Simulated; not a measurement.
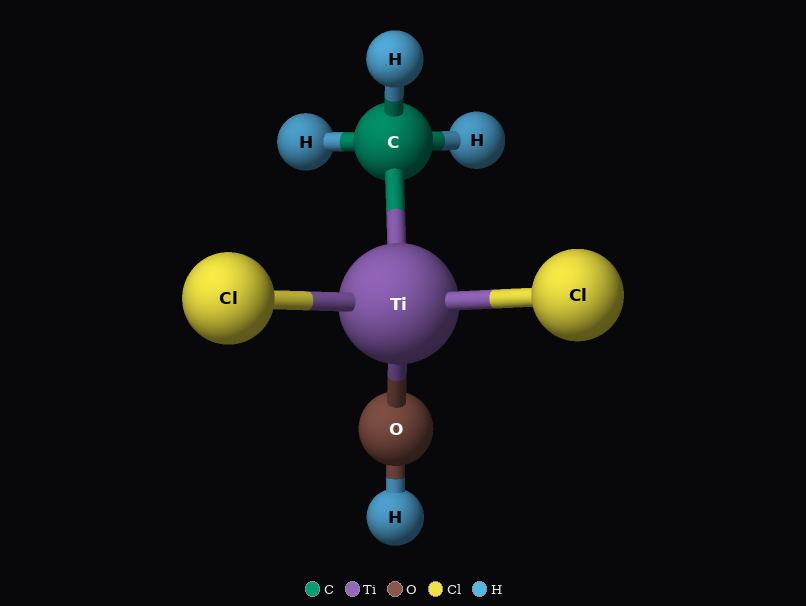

Starting geometry of the run.

The calculation was set up as follows.

```yaml
crystal:
  periodic: [false, false, false]
  atoms:
    - {symbol: C, position_ang: [-1.303204, 0.249330, -0.040350]}
    - {symbol: Ti, position_ang: [0.697302, -0.017692, -0.299458]}
    - {symbol: O, position_ang: [1.262640, -0.700699, 1.212499]}
    - {symbol: Cl, position_ang: [0.906838, -1.396973, -1.995022]}
    - {symbol: Cl, position_ang: [1.524517, 1.975776, -0.702761]}
    - {symbol: H, position_ang: [-1.459708, 0.927169, 0.803596]}
    - {symbol: H, position_ang: [-1.727366, 0.677088, -0.952631]}
    - {symbol: H, position_ang: [-1.761248, -0.721161, 0.170722]}
    - {symbol: H, position_ang: [1.948629, -1.039039, 1.786205]}
basis:
  gaussian: {orbitals: def2-SVP}
hamiltonian: {xc: {name: PBE}}
correlation: {method: rpa}
md: {timestep: 0.5 fs, n_steps: 30, ensemble: nvt_nose_hoover, temperature: 700, initial_velocities: maxwell_boltzmann, seed: 739}
```

It was started with:

```sh
dft run in.yaml --threads 4 --pin off --events-out ev --progress --plain --max-ram 10444MiB
```

Result:

```
Error: forces are implemented only for Hartree–Fock and Kohn–Sham states of molecules, for MP2, coupled cluster and FCI on these and for active spaces without a correction or with SC-NEVPT2: ask for no forces
```

The program refused the input.

Run time: the run behind this (9 atoms in its input) lasted 0.05 s of wall time on 4 threads of Intel Xeon Platinum 8488C. The host was shared, so the time is rough. The program was a development build.
